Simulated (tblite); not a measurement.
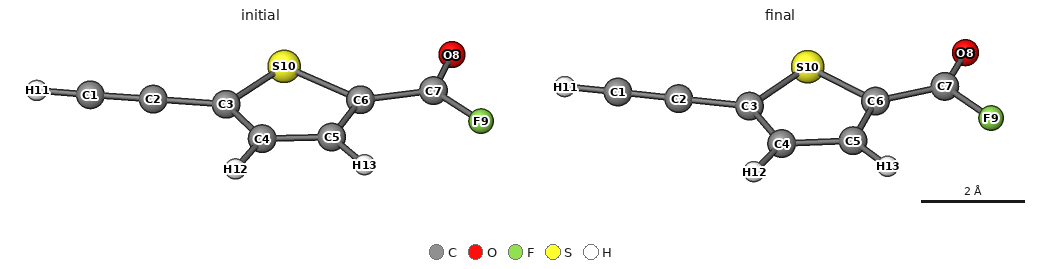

The structure of C7H3FOS before (left) and after (right) a relaxation, at one scale.

Style: ball-and-stick. Shown from a free direction.

Level of theory: GFN2-xTB geometry optimisation, gas phase (tblite 0.8.0). 

Q: What changed between the two?

A: The energy falls by 91.4 kJ/mol in 43 geometry steps. C7 moves most after the best rigid fit: 0.22 Å. By element the largest moves are C 0.22 Å, F 0.22 Å, H 0.20 Å, O 0.14 Å, S 0.07 Å. Near-neighbour distances that change, for instance: C6–S10 1.849 → 1.734 Å, C7–O8 1.251 → 1.186 Å, C3–S10 1.688 → 1.731 Å, C4–C5 1.355 → 1.394 Å. Bond angles that change, for instance: C7–C6–S10 131.3° → 119.4°, C6–C7–O8 118.9° → 130.0°, C6–C7–F9 120.9° → 110.8°.
